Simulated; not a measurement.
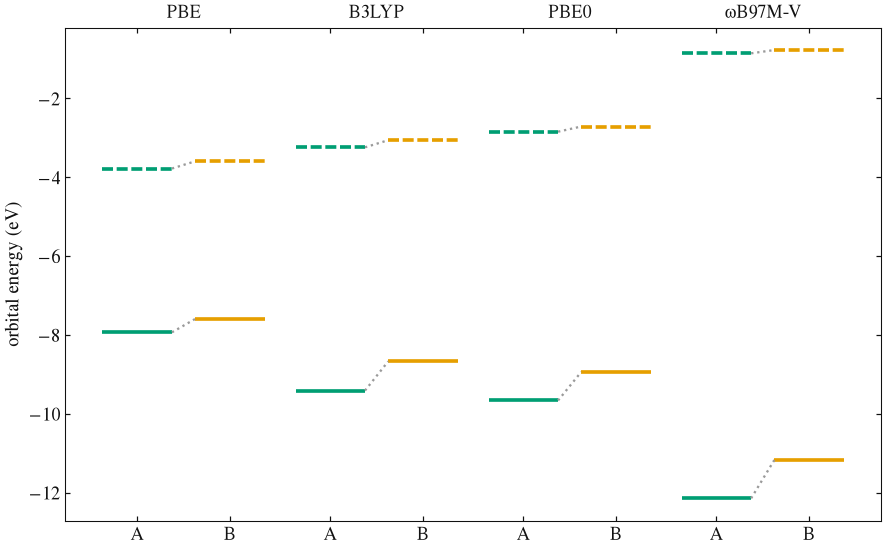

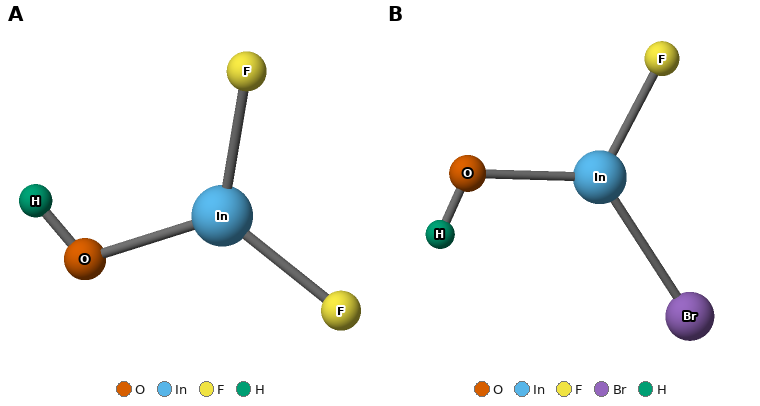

One change: A, InHOF₂ (SMILES [OH][In]([F])[F]), becomes B, InHOBrF (SMILES [OH][In]([F])[Br]). F on In is replaced by Br. HOMO (solid) and LUMO (dashed) computed in def2-TZVPP at PBE0-D4/def2-TZVP geometries, both minima by their frequencies, gas phase.

### What does the change do to HOMO and LUMO?

PBE: the HOMO rises by 0.34 eV, the LUMO rises by 0.18 eV, and the separation goes from 4.16 to 4.00 eV. B3LYP: the HOMO rises by 0.74 eV, the LUMO rises by 0.18 eV, and the separation goes from 6.17 to 5.61 eV. PBE0: the HOMO rises by 0.72 eV, the LUMO rises by 0.13 eV, and the separation goes from 6.82 to 6.23 eV. ωB97M-V: the HOMO rises by 0.97 eV, the LUMO rises by 0.08 eV, and the separation goes from 11.29 to 10.40 eV.

### Do the functionals agree on the effect?

They agree on the direction for both levels; the HOMO shift lies between 0.34 and 0.97 eV and the LUMO shift between 0.08 and 0.18 eV, while the separations themselves differ by up to 7.1 eV between functionals.

Caveats: core potentials past krypton; spin-orbit coupling is left out, and with In it can shift these values.
